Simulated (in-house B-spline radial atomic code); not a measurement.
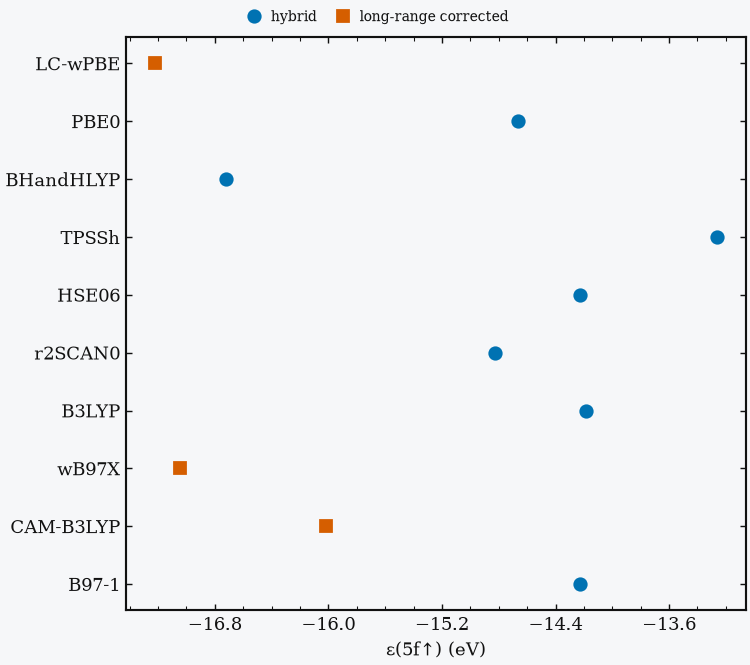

The Md⁺ ion in the configuration [Rn] 5f13 7s1 (high spin). All runs are scalar-relativistic, spin-polarised and spherical, computed with an in-house B-spline radial code (spin-free X2C). The plot shows the eigenvalue (eV) of the 5f up orbital by 10 methods.

How much do the methods differ, and in which order?

Answer. The deepest is LC-wPBE (−17.2) and the shallowest TPSSh (−13.3), a spread of 3.96 eV. In order (eV): LC-wPBE (−17.2), wB97X (−17.0), BHandHLYP (−16.7), CAM-B3LYP (−16.0), r2SCAN0 (−14.8), PBE0 (−14.7), HSE06 (−14.2), B97-1 (−14.2), B3LYP (−14.2), TPSSh (−13.3).

Cost: 10 timed runs behind this took 0.58 to 4.8 s of wall time each (median 0.85 s), on one thread (processor not recorded).
